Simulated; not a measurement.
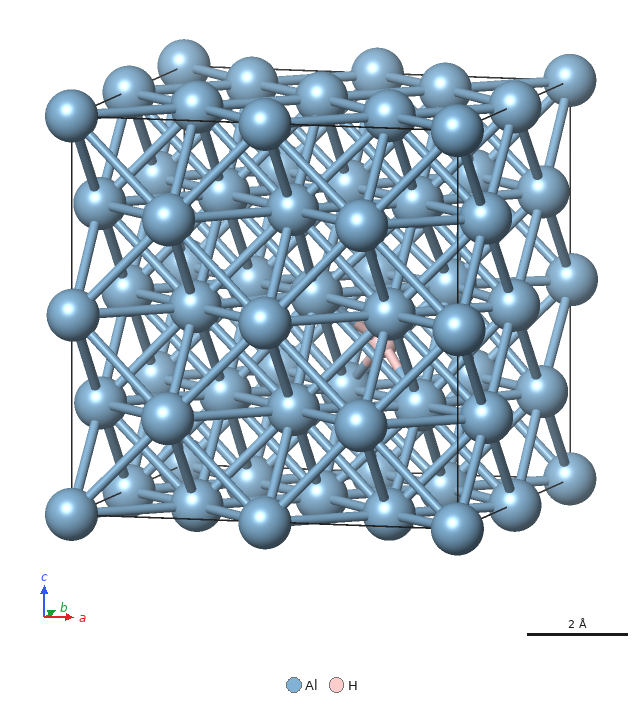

Fig. 1: The starting structure (ball-and-stick view of the cell of the calculation, seen slightly off an axis). Near neighbours in the crystal (not all of them lie inside the picture): Al has 12 Al at 2.79 to 2.89 Å; Al has 12 Al at 2.79 to 3.08 Å and 1 H at 1.88 Å; H has 4 Al at 1.88 Å.

**Molecular dynamics, with input and output: Al₃₂H (part 1 of 3)**

The run: molecular dynamics of Al₃₂H (defect cell, 33 atoms in the cell). Method and program: DFT PBE-D3(BJ), scalar-relativistic, plane waves, PAW, no spin polarisation.

It belongs to a series of runs on one base structure; here: dynamics from the start.

The input:
```yaml
accuracy: low
crystal:
  lattice:
    - [8.1, 0.0, 0.0]
    - [0.0, 8.1, 0.0]
    - [0.0, 0.0, 8.1]
  atoms:
    - { symbol: Al, position: [0.49982281, 0.00254892, -0.00265893] }
    - { symbol: Al, position: [0.75058787, 0.24740793, -0.00269002] }
    - { symbol: Al, position: [0.74943344, -0.00108401, 0.25065602] }
    - { symbol: Al, position: [-0.00055012, -0.00082112, 0.00063912] }
    - { symbol: Al, position: [0.25110189, 0.25083082, 0.00070833] }
    - { symbol: Al, position: [0.50114596, 0.50088176, 0.00086882] }
    - { symbol: Al, position: [0.74939466, 0.74913658, 0.00086258] }
    - { symbol: Al, position: [0.24760058, 0.00255791, 0.24958348] }
    - { symbol: Al, position: [0.50112415, 0.25109711, 0.25072398] }
    - { symbol: Al, position: [0.75952379, 0.49084599, 0.24061593] }
    - { symbol: Al, position: [0.50113564, -0.00107147, 0.49895795] }
    - { symbol: Al, position: [0.74938495, 0.25109766, 0.4989889] }
    - { symbol: Al, position: [0.75050564, 0.00254956, 0.75245307] }
    - { symbol: Al, position: [0.00274713, 0.49955815, -0.00268329] }
    - { symbol: Al, position: [0.24760565, 0.75032707, -0.0026646] }
    - { symbol: Al, position: [0.00275103, 0.24741106, 0.24946671] }
    - { symbol: Al, position: [0.25144682, 0.50080028, 0.250665] }
    - { symbol: Al, position: [0.49114893, 0.75919037, 0.24061342] }
    - { symbol: Al, position: [0.00271337, 0.00253907, 0.50026902] }
    - { symbol: Al, position: [0.24755979, 0.24738903, 0.5001936] }
    - { symbol: Al, position: [0.4909563, 0.49064781, 0.50916581] }
    - { symbol: Al, position: [0.75946496, 0.7591301, 0.50891236] }
    - { symbol: Al, position: [0.25113823, -0.00092448, 0.74895175] }
    - { symbol: Al, position: [0.49986357, 0.24739085, 0.75250058] }
    - { symbol: Al, position: [0.74942485, 0.50079984, 0.74868623] }
    - { symbol: Al, position: [-0.0007217, 0.7491197, 0.25071189] }
    - { symbol: Al, position: [-0.00072898, 0.5008792, 0.49895018] }
    - { symbol: Al, position: [0.25143065, 0.74913869, 0.49900061] }
    - { symbol: Al, position: [-0.0005941, 0.25080519, 0.74901313] }
    - { symbol: Al, position: [0.24755639, 0.49971505, 0.75250533] }
    - { symbol: Al, position: [0.50111218, 0.74911962, 0.74870364] }
    - { symbol: Al, position: [0.00271717, 0.75036183, 0.75244478] }
    - { symbol: H, position: [0.62521381, 0.62496624, 0.37486693] }
basis:
  ecutwfc: 420.0
kpoints:
  mp_grid: { grid: [2, 2, 2] }
hamiltonian:
  xc: pbe
  dispersion: d3bj
scf:
  occupations: { method: fermi_dirac, width: 0.1 }
  lower_state_search: "off"
md:
  timestep: 0.5
  n_steps: 220
  ensemble: nvt_langevin
  temperature: 1200.0
  initial_velocities: maxwell_boltzmann
  seed: 121603
  friction: 0.005
```

Launched with:
```bash
dft run input.yaml --threads 2 --pin off --max-ram 5120MiB --backend cpu --events-out ev --progress --plain --runs-dir out
```

What the program printed:
```
Warning: md: disabling space-group detection — thermal motion breaks the input geometry's symmetry, so no spatial operation reduces the k-mesh or symmetrises the density; time reversal is kept, so that k and −k are solved as one point where they differ and the mesh holds both, and exact exchange and, on two spinor components, a DFT+U term hold to it where the run has them: on two components no moment then forms, and a state that bears one, which a typed moment (crystal.atoms[].spin; refused beside efield: under a hybrid functional) reaches, can lie lower, under hf by electronvolts; crystal.symmetry.detect: false (a key that needs symmetry detection or time reversal refuses this as the deck is read) with time_reversal: false beside it drops time reversal too
Engine: dft, aarch64-unknown-linux-gnu
Pseudopotentials: kind: paw
Pseudopotential: Al, paw, valence charge 3, recommended cutoff 420 eV (normal), Al.paw
Pseudopotential: H, paw, valence charge 1, recommended cutoff 420 eV (normal), H.paw
Functional definition: PBE
  parameter kappa = 0.804
  parameter beta = 0.06672455060314922
  exchange = pbe_x(kappa = kappa, mu = beta*pi^2/3)
  correlation = pbe_c(beta = beta)
Crystal: 33 atoms, lattice volume = 531.441 Å³
Basis set: ecut = 420 eV, 10395 PW (Γ), exchange–correlation on 120×120×120 points (8 copies of the dense FFT grid, shifted against one another)
Bands: 82, of which v1, the nominal top of the filled ones, is band 49 counted from 1 (48 counted from 0)
Symmetry: 1 space group operations
k-points: 8
Non-local potential: Al, projectors of the file, l = 0: 2, l = 1: 2, l = 2: 1
Non-local potential: H, projectors of the file, l = 0: 2, l = 1: 1
PAW form: soft (Blöchl's): semilocal exchange-correlation on the pseudo side does not see the compensation charge
PAW one-centre angular grid: Al, 110 points (default); XC on 64 Gauss nodes
PAW one-centre angular grid: H, 110 points (default); XC on 64 Gauss nodes
Initial density: superposition of atomic densities (neutral atoms: chi_scale 0, normalization atom), corrected by the library's trained network
Initial wavefunctions: pseudopotential atomic-orbital guess
Functional: x = pbe(κ = 0.804, μ = 0.2195149727645171), c = pbe(β = 0.06672455060314922)
SCF iter   1: F=—  HF=-17226.407860 eV  |F-HF|=—  |Δ(HF+E_count)|=         —  Δρ=1.04e-3  dr2=2.01e-2  ethr=1.77e-3  ⟨swp⟩=7.2  Hψ=3238  notcnv=0  defer=47
preconditioner: auto → Kerker (q_TF=auto, 2.055 Å⁻¹)  [metal: Δε(μ)=0.046 eV  Ē_g=6.885 eV  σ=0.100 eV  W_gap=0.11  n_scr=80 (ndim 8)  ℏωp=15.9 eV  f_vac=0.000  D(μ)=19.20/eV (n_scr^D=146)]
SCF iter   2: F=—  HF=-17226.406183 eV  |F-HF|=—  |Δ(HF+E_count)|=   1.68e-3  Δρ=5.88e-4  dr2=4.56e-3  ethr=2.07e-5  ⟨swp⟩=1.1  Hψ=761  notcnv=0  defer=51
SCF iter   3: F=—  HF=-17226.405752 eV  |F-HF|=—  |Δ(HF+E_count)|=   4.31e-4  Δρ=9.51e-5  dr2=6.00e-5  ethr=4.70e-6  ⟨swp⟩=2.2  Hψ=865  notcnv=0  defer=51
SCF iter   4: F=—  HF=-17226.405546 eV  |F-HF|=—  |Δ(HF+E_count)|=   2.06e-4  Δρ=1.22e-5  dr2=1.05e-6  ethr=6.19e-8  ⟨swp⟩=2.6  Hψ=932  notcnv=0  defer=51
SCF iter   5: F=—  HF=-17226.405520 eV  |F-HF|=—  |Δ(HF+E_count)|=   2.61e-5  Δρ=1.98e-6  dr2=3.39e-8  ethr=1.08e-9  ⟨swp⟩=2.1  Hψ=876  notcnv=0  defer=51
SCF iter   6: F=-17226.405520 eV  HF=-17226.405520 eV  |F-HF|=5.42e-10  |Δ(HF+E_count)|=   6.38e-9  Δρ=3.22e-7  dr2=9.60e-10  ethr=3.40e-11  ⟨swp⟩=3.6  Hψ=1509  notcnv=0
SCF 1 converged in 6 iterations: F = -17226.405520 eV  dr2 = 9.60e-10
  greatest PAW one-centre occupation: 0.449 electrons in one spin orbital (limit 2), on the Al atom at site 20 (counted from 0), in its partial waves of l = 0
md step     0: t =     0.00 fs  T =  1163.6 K  F+E_penalty+E_count = -17226.40552016 eV  E_kin = 4.963584 eV  (6 SCF iters)
Initial density: handed on by an earlier stage of this run
Initial wavefunctions: those handed on with the density
iter 1 solved again at ethr=3.69e-6 eV; its pass at ethr=3.10e-3 eV (dr2=3.58e-3 eV) is discarded
SCF iter   1: F=—  HF=-17226.403558 eV  |F-HF|=—  |Δ(HF+E_count)|=         —  Δρ=6.61e-4  dr2=3.99e-3  ethr=3.69e-6  ⟨swp⟩=3.1  Hψ=3328  notcnv=0  defer=1
preconditioner: auto → Kerker (q_TF=auto, 2.055 Å⁻¹)  [metal: Δε(μ)=0.005 eV  Ē_g=6.881 eV  σ=0.100 eV  W_gap=0.01  n_scr=80 (ndim 8)  ℏωp=15.9 eV  f_vac=0.000  D(μ)=19.23/eV (n_scr^D=146)]
SCF iter   2: F=—  HF=-17226.402968 eV  |F-HF|=—  |Δ(HF+E_count)|=   5.90e-4  Δρ=3.71e-4  dr2=1.07e-3  ethr=3.69e-6  ⟨swp⟩=1.0  Hψ=656  notcnv=0
SCF iter   3: F=—  HF=-17226.402714 eV  |F-HF|=—  |Δ(HF+E_count)|=   2.53e-4  Δρ=3.67e-5  dr2=7.93e-6  ethr=1.11e-6  ⟨swp⟩=2.8  Hψ=1029  notcnv=0
SCF iter   4: F=—  HF=-17226.402510 eV  |F-HF|=—  |Δ(HF+E_count)|=   2.04e-4  Δρ=6.07e-6  dr2=2.46e-7  ethr=8.17e-9  ⟨swp⟩=2.0  Hψ=1036  notcnv=0
SCF iter   5: F=-17226.402510 eV  HF=-17226.402510 eV  |F-HF|=5.37e-9  |Δ(HF+E_count)|=  4.51e-10  Δρ=7.68e-7  dr2=7.26e-9  ethr=3.40e-11  ⟨swp⟩=4.0  Hψ=1723  notcnv=0
SCF 2 converged in 5 iterations: F = -17226.402510 eV  dr2 = 7.26e-9
  greatest PAW one-centre occupation: 0.450 electrons in one spin orbital (limit 2), on the Al atom at site 17 (counted from 0), in its partial waves of l = 0
md step     1: t =     0.50 fs  T =  1175.0 K  F+E_penalty+E_count = -17226.40251020 eV  E_kin = 5.011892 eV  (5 SCF iters, 3 dispersion substeps)
[... from here on the SCF iterations and repeated set-up lines of each step are left out, up to the last step ...]
SCF 3 converged in 5 iterations: F = -17226.393289 eV  dr2 = 6.57e-9
md step     2: t =     1.00 fs  T =  1168.9 K  F+E_penalty+E_count = -17226.39328893 eV  E_kin = 4.986029 eV  (5 SCF iters, 3 dispersion substeps)
md step     3: t =     1.50 fs  T =  1150.2 K  F+E_penalty+E_count = -17226.37809231 eV  E_kin = 4.906456 eV  (5 SCF iters, 3 dispersion substeps)
md step     4: t =     2.00 fs  T =  1147.2 K  F+E_penalty+E_count = -17226.35714013 eV  E_kin = 4.893654 eV  (5 SCF iters, 3 dispersion substeps)
md step     5: t =     2.50 fs  T =  1142.6 K  F+E_penalty+E_count = -17226.33065213 eV  E_kin = 4.874020 eV  (4 SCF iters, 3 dispersion substeps)
md step     6: t =     3.00 fs  T =  1114.4 K  F+E_penalty+E_count = -17226.29908723 eV  E_kin = 4.753498 eV  (4 SCF iters, 3 dispersion substeps)
md step     7: t =     3.50 fs  T =  1115.0 K  F+E_penalty+E_count = -17226.26260199 eV  E_kin = 4.756201 eV  (4 SCF iters, 3 dispersion substeps)
md step     8: t =     4.00 fs  T =  1101.2 K  F+E_penalty+E_count = -17226.22090527 eV  E_kin = 4.697341 eV  (3 SCF iters, 3 dispersion substeps)
md step     9: t =     4.50 fs  T =  1085.7 K  F+E_penalty+E_count = -17226.17504608 eV  E_kin = 4.631169 eV  (3 SCF iters, 3 dispersion substeps)
md step    10: t =     5.00 fs  T =  1051.9 K  F+E_penalty+E_count = -17226.12652748 eV  E_kin = 4.487168 eV  (5 SCF iters, 3 dispersion substeps)
md step    11: t =     5.50 fs  T =  1030.5 K  F+E_penalty+E_count = -17226.07479736 eV  E_kin = 4.395522 eV  (3 SCF iters, 3 dispersion substeps)
md step    12: t =     6.00 fs  T =   987.9 K  F+E_penalty+E_count = -17226.02059687 eV  E_kin = 4.213914 eV  (3 SCF iters, 3 dispersion substeps)
md step    13: t =     6.50 fs  T =   977.9 K  F+E_penalty+E_count = -17225.96516493 eV  E_kin = 4.171488 eV  (3 SCF iters, 3 dispersion substeps)
md step    14: t =     7.00 fs  T =   976.4 K  F+E_penalty+E_count = -17225.90809951 eV  E_kin = 4.164760 eV  (3 SCF iters, 3 dispersion substeps)
md step    15: t =     7.50 fs  T =   964.2 K  F+E_penalty+E_count = -17225.84946392 eV  E_kin = 4.112989 eV  (3 SCF iters, 3 dispersion substeps)
md step    16: t =     8.00 fs  T =   919.7 K  F+E_penalty+E_count = -17225.78955435 eV  E_kin = 3.922841 eV  (4 SCF iters, 3 dispersion substeps)
md step    17: t =     8.50 fs  T =   892.9 K  F+E_penalty+E_count = -17225.72958474 eV  E_kin = 3.808544 eV  (3 SCF iters, 3 dispersion substeps)
md step    18: t =     9.00 fs  T =   868.0 K  F+E_penalty+E_count = -17225.67053617 eV  E_kin = 3.702561 eV  (4 SCF iters, 3 dispersion substeps)
md step    19: t =     9.50 fs  T =   876.7 K  F+E_penalty+E_count = -17225.61147610 eV  E_kin = 3.739837 eV  (4 SCF iters, 3 dispersion substeps)
md step    20: t =    10.00 fs  T =   848.8 K  F+E_penalty+E_count = -17225.55114875 eV  E_kin = 3.620455 eV  (5 SCF iters, 3 dispersion substeps)
md step    21: t =    10.50 fs  T =   834.1 K  F+E_penalty+E_count = -17225.49027169 eV  E_kin = 3.558061 eV  (4 SCF iters, 3 dispersion substeps)
md step    22: t =    11.00 fs  T =   812.8 K  F+E_penalty+E_count = -17225.42926596 eV  E_kin = 3.466970 eV  (3 SCF iters, 3 dispersion substeps)
md step    23: t =    11.50 fs  T =   806.3 K  F+E_penalty+E_count = -17225.36765013 eV  E_kin = 3.439466 eV  (3 SCF iters, 3 dispersion substeps)
md step    24: t =    12.00 fs  T =   799.5 K  F+E_penalty+E_count = -17225.30504598 eV  E_kin = 3.410385 eV  (3 SCF iters, 3 dispersion substeps)
md step    25: t =    12.50 fs  T =   762.4 K  F+E_penalty+E_count = -17225.24183320 eV  E_kin = 3.251870 eV  (3 SCF iters, 3 dispersion substeps)
md step    26: t =    13.00 fs  T =   757.7 K  F+E_penalty+E_count = -17225.17837246 eV  E_kin = 3.232080 eV  (3 SCF iters, 3 dispersion substeps)
md step    27: t =    13.50 fs  T =   740.5 K  F+E_penalty+E_count = -17225.11406116 eV  E_kin = 3.158506 eV  (4 SCF iters, 3 dispersion substeps)
md step    28: t =    14.00 fs  T =   734.4 K  F+E_penalty+E_count = -17225.04872929 eV  E_kin = 3.132484 eV  (3 SCF iters, 3 dispersion substeps)
md step    29: t =    14.50 fs  T =   734.4 K  F+E_penalty+E_count = -17224.98182673 eV  E_kin = 3.132598 eV  (3 SCF iters, 3 dispersion substeps)
md step    30: t =    15.00 fs  T =   741.2 K  F+E_penalty+E_count = -17224.91303363 eV  E_kin = 3.161832 eV  (5 SCF iters, 3 dispersion substeps)
md step    31: t =    15.50 fs  T =   714.5 K  F+E_penalty+E_count = -17224.84241321 eV  E_kin = 3.047749 eV  (4 SCF iters, 3 dispersion substeps)
md step    32: t =    16.00 fs  T =   722.7 K  F+E_penalty+E_count = -17224.77027301 eV  E_kin = 3.082539 eV  (4 SCF iters, 3 dispersion substeps)
md step    33: t =    16.50 fs  T =   730.1 K  F+E_penalty+E_count = -17224.69622203 eV  E_kin = 3.114443 eV  (3 SCF iters, 3 dispersion substeps)
md step    34: t =    17.00 fs  T =   711.5 K  F+E_penalty+E_count = -17224.62065754 eV  E_kin = 3.035012 eV  (3 SCF iters, 3 dispersion substeps)
md step    35: t =    17.50 fs  T =   693.9 K  F+E_penalty+E_count = -17224.54437788 eV  E_kin = 2.960015 eV  (3 SCF iters, 3 dispersion substeps)
md step    36: t =    18.00 fs  T =   677.4 K  F+E_penalty+E_count = -17224.46779274 eV  E_kin = 2.889606 eV  (3 SCF iters, 3 dispersion substeps)
md step    37: t =    18.50 fs  T =   670.8 K  F+E_penalty+E_count = -17224.39036486 eV  E_kin = 2.861257 eV  (3 SCF iters, 3 dispersion substeps)
md step    38: t =    19.00 fs  T =   637.5 K  F+E_penalty+E_count = -17224.31184020 eV  E_kin = 2.719315 eV  (4 SCF iters, 3 dispersion substeps)
md step    39: t =    19.50 fs  T =   626.4 K  F+E_penalty+E_count = -17224.23255964 eV  E_kin = 2.672087 eV  (3 SCF iters, 3 dispersion substeps)
md step    40: t =    20.00 fs  T =   605.0 K  F+E_penalty+E_count = -17224.15284490 eV  E_kin = 2.580588 eV  (5 SCF iters, 3 dispersion substeps)
md step    41: t =    20.50 fs  T =   596.3 K  F+E_penalty+E_count = -17224.07375992 eV  E_kin = 2.543609 eV  (3 SCF iters, 3 dispersion substeps)
md step    42: t =    21.00 fs  T =   591.5 K  F+E_penalty+E_count = -17223.99649108 eV  E_kin = 2.523257 eV  (4 SCF iters, 3 dispersion substeps)
md step    43: t =    21.50 fs  T =   573.4 K  F+E_penalty+E_count = -17223.92095040 eV  E_kin = 2.445939 eV  (3 SCF iters, 3 dispersion substeps)
md step    44: t =    22.00 fs  T =   575.9 K  F+E_penalty+E_count = -17223.84768482 eV  E_kin = 2.456410 eV  (3 SCF iters, 3 dispersion substeps)
md step    45: t =    22.50 fs  T =   562.5 K  F+E_penalty+E_count = -17223.77827300 eV  E_kin = 2.399399 eV  (4 SCF iters, 3 dispersion substeps)
md step    46: t =    23.00 fs  T =   556.6 K  F+E_penalty+E_count = -17223.71204973 eV  E_kin = 2.374084 eV  (3 SCF iters, 3 dispersion substeps)
md step    47: t =    23.50 fs  T =   564.5 K  F+E_penalty+E_count = -17223.64797465 eV  E_kin = 2.408060 eV  (3 SCF iters, 3 dispersion substeps)
md step    48: t =    24.00 fs  T =   549.4 K  F+E_penalty+E_count = -17223.58689340 eV  E_kin = 2.343572 eV  (3 SCF iters, 3 dispersion substeps)
md step    49: t =    24.50 fs  T =   533.5 K  F+E_penalty+E_count = -17223.52941186 eV  E_kin = 2.275685 eV  (3 SCF iters, 3 dispersion substeps)
md step    50: t =    25.00 fs  T =   526.3 K  F+E_penalty+E_count = -17223.47552041 eV  E_kin = 2.245019 eV  (5 SCF iters, 3 dispersion substeps)
md step    51: t =    25.50 fs  T =   517.9 K  F+E_penalty+E_count = -17223.42456045 eV  E_kin = 2.208962 eV  (3 SCF iters, 3 dispersion substeps)
```

Timing: the PBE-D3(BJ) dynamics run behind this (33 atoms in its input) took 23 min on 2 threads of Arm Neoverse V1, with a peak memory of 1.2 GiB. The host was shared with other jobs. The program was a development build.
